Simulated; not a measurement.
# CH7BSi: what the fields show

Input file:

```
crystal:
  periodic: [false, false, false]
  atoms:
    - {symbol: B, position_ang: [-0.282149, 0.333405, 0.441637]}
    - {symbol: Si, position_ang: [1.596152, 0.029107, 0.426813]}
    - {symbol: C, position_ang: [-1.218504, 0.158789, -0.812750]}
    - {symbol: H, position_ang: [-0.744719, -0.317861, -1.673960]}
    - {symbol: H, position_ang: [-0.686096, 0.740335, 1.494233]}
    - {symbol: H, position_ang: [0.329024, -0.934127, 0.791345]}
    - {symbol: H, position_ang: [2.288626, -0.735764, -0.645203]}
    - {symbol: H, position_ang: [2.396192, -0.016580, 1.677191]}
    - {symbol: H, position_ang: [-2.122077, -0.407339, -0.566148]}
    - {symbol: H, position_ang: [-1.556547, 1.150136, -1.133257]}
basis:
  gaussian: {orbitals: def2-TZVPP}
hamiltonian: {xc: pbe0, dispersion: d4}
output: {orbitals: {seedname: orbitals}}
```

Command:

```sh
dft run in.yaml --threads 2 --pin off --events-out ev --progress --plain --max-ram 4352MiB
```

The reactant side of a reaction path; geometry: PBE0-D4/def2-TZVP.

The calculation used RKS PBE0-D4/def2-TZVPP.

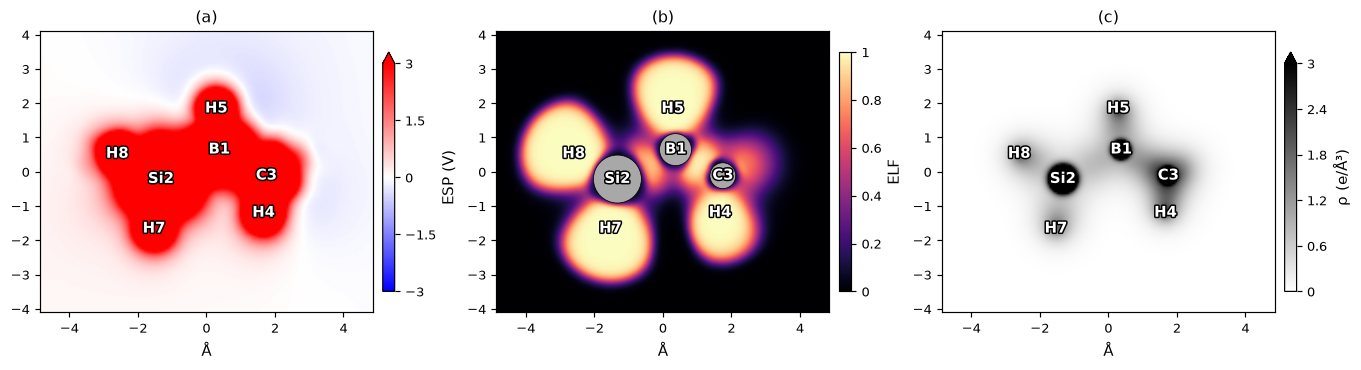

Figure 1. (a) molecular electrostatic potential; (b) electron localisation function; (c) electron density on the plane of atoms C3, B1 and H5. Grey discs cover the atomic cores in the ELF map.

Q: Interpret the plot.

A:
- Atoms in the plane: B, Si, C and H.
- C–B (1.58 Å): ρ is about 1.4 e/Å³ halfway; the ELF peaks at about 0.95 between the atoms; a shared electron pair.
- Si–B (1.90 Å): the density is about 0.8 e/Å³ at the midpoint; the ELF peaks at about 0.85 between the atoms (a shared electron pair).
- C–H (1.09 Å): ρ at the midpoint is about 1.9 e/Å³; the ELF climbs to about 1 towards the hydrogen, as it does in any bond to H; a covalent bond by its length.
- B–H (1.20 Å): the density is about 1.2 e/Å³ at the midpoint; the ELF climbs to about 1 towards the hydrogen; an ordinary covalent bond to hydrogen.
- Si–H (1.49 Å): ρ is about 0.81 e/Å³ halfway; the ELF climbs to about 1 towards the hydrogen.
- In this plane, outside the dense part of the molecule, the potential is most negative (−0.4 V) near H5.

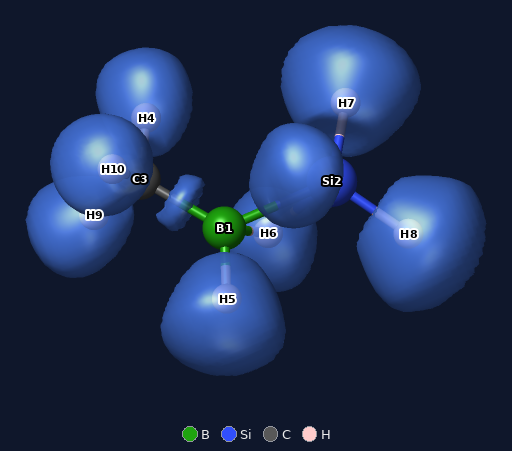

Figure 2. Isosurface of the ELF at 0.85 (blue), seen at a tilt. Only the valence region is drawn (cores and ρ < 0.01 e/Å³ removed).

Q: What do the ELF domains correspond to?

A: The surface consists of one region between bonded B–C atoms (shared pairs), seven regions around hydrogen nuclei and one region on Si in which the atom's valence shell and bonds are merged.

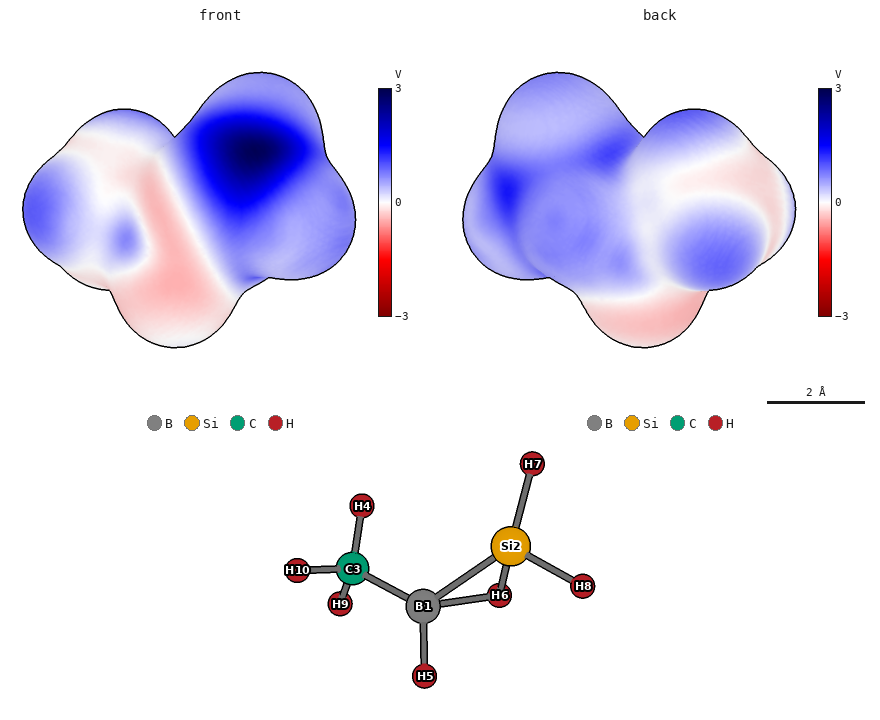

Figure 3. The molecular electrostatic potential painted on the density surface at 0.004 e/bohr³, seen from the front and from behind; red is negative and blue positive. The bare structure is drawn below in the same view.

Q: Which sites attract a positive test charge, and which a negative one?

A: A positive charge is drawn to the negative regions and a negative charge to the positive ones. The most negative region (about −0.4 V, or −9 kcal/mol for a unit charge) lies over H5, the most positive (about +2.8 V, or +65 kcal/mol for a unit charge) over Si2.

The PBE0-D4/def2-TZVPP run behind this (10 atoms in its input) took 2.8 s (wall time) on 2 threads of Arm Neoverse V1. The host was shared, so the time is rough. The program was a development build.
